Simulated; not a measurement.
## Errors in the atomisation enthalpy at 298 K

8 molecules with oxygen; the atomisation enthalpy at 298 K in kJ/mol, computed less measured. Shapes, held fixed at every level: PBE0-D4/def2-TZVP. Flexible molecules stand in one conformer, not always the lowest. Thermal terms are harmonic and unscaled (PBE0-D4/def2-TZVP); the spin-orbit lowering of the free atoms is taken from their spectra. Programs: an electronic-structure code. Measured values: Active Thermochemical Tables, CRC Handbook of Chemistry and Physics, NIST-JANAF tables.

Levels: A = HF/def2-TZVPP; B = PBE0-D4/def2-TZVPP; C = r2SCAN0-D4/def2-TZVPP; D = wB97X-V/def2-TZVPP.

```csv
molecule,from tabulated heats,A,B,C,D
BOF (fluoro(oxo)borane),1501,-454,-31,-71,-35
B(BO)O (diboron dioxide),2095,-632,0,-64,-12
C2H3ClO (acetyl chloride),2700,-833,+24,-47,0
C2H4O2 (SMILES CC(=O)O),3236,-1008,+7,-70,-2
C3H4O2 (methylglyoxal),3792,-1189,+21,-89,0
C3H6O2 (propionic acid),4413,-1306,+16,-78,-2
C4H6O2 (gamma-butyrolactone),5040,-1495,+51,-74,+14
"C4H10O2 (1,1-dimethoxyethane)",5936,-1711,+10,-90,-1
```

Problem. Sum up the errors.

Solution. 
| level | kind | mean error | mean absolute error | worst case |
| --- | --- | --- | --- | --- |
| HF/def2-TZVPP | Hartree–Fock | -1078.5 | 1078.5 | C4H10O2 |
| PBE0-D4/def2-TZVPP | global hybrid | +12.2 | 20.0 | C4H6O2 |
| r2SCAN0-D4/def2-TZVPP | global hybrid | -72.9 | 72.9 | C4H10O2 |
| wB97X-V/def2-TZVPP | range-separated hybrid | -4.8 | 8.2 | BOF |

On this set wB97X-V/def2-TZVPP has the smallest mean absolute error and HF/def2-TZVPP the largest. HF/def2-TZVPP is too low in 8 of 8; PBE0-D4/def2-TZVPP is too high in 6 of 8; r2SCAN0-D4/def2-TZVPP is too low in 8 of 8. Heats of the atoms come from ATcT where it has them, that of boron, 570 kJ/mol, from recent work. The tabulated values of BOF, B(BO)O are in doubt (older tables, estimates, or at odds with other calculations) and kept here. Over the 6 molecules whose values aren't doubted the mean absolute errors are A 1257.0; B 21.5; C 74.7; D 3.2. For HF/def2-TZVPP the error tends to grow with the atomisation enthalpy. Hartree–Fock lacks correlation and underbinds. The set is small.

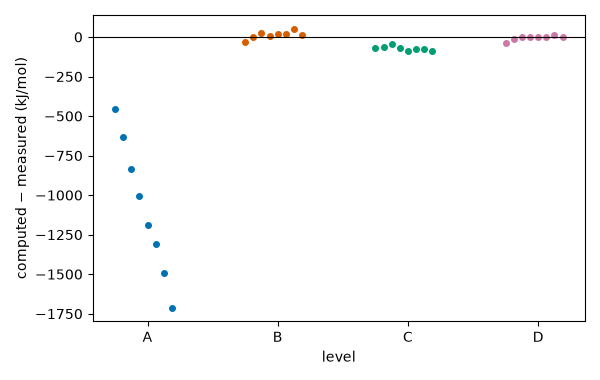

Errors of each level, one point a molecule.

Run times: 40 timed runs behind this (inputs of 3 to 16 atoms) took 0.55 s to 7.4 min of wall time each (median 4.7 s), on 2 to 4 threads of various AMD EPYC and Arm Neoverse processors (where recorded), plus one NVIDIA H100 GPU for 5 of the runs. Among them: PBE0-D4/def2-TZVPP single point (8 runs), 0.55 to 4.8 s each on 2 to 4 threads, plus one NVIDIA H100 GPU for one of the runs; PBE0-D4/def2-TZVP vibrational analysis (8 runs), 12 s to 5.2 min each on 2 to 4 threads, plus one NVIDIA H100 GPU for one of the runs. This isn't a like-for-like benchmark. Some hosts and some GPUs were shared, so the times are rough. The program was a development build.
